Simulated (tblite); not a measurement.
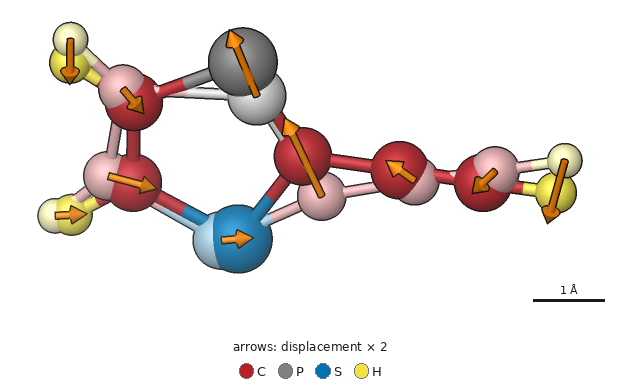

This is a relaxation of C5H3PS. The starting structure is drawn faded, the final one solid; orange arrows show the displacements, magnified 2 times. The two geometries are superimposed by the best rigid fit.

Style: ball-and-stick. Shown at a tilt.

Method: GFN2-xTB geometry optimisation, gas phase (tblite). 

### What did the optimiser do to the structure, and how much energy did it gain?

Over 31 geometry steps the energy falls by 3.992 eV. A C atom moves most after the best rigid fit: 0.70 Å. Largest moves by element: C 0.70 Å, P 0.58 Å, H 0.57 Å, S 0.24 Å. Among the contacts that change: P–S 2.518 → 2.966 Å, C–S 1.881 → 1.713 Å, C–P 1.923 → 1.765 Å, C–C 1.495 → 1.353 Å. Among the angles between lasting bonds that change: C–C–S 164.4° → 118.2°, P–C–S 90.9° → 117.6°, C–P–C 118.7° → 92.7°.
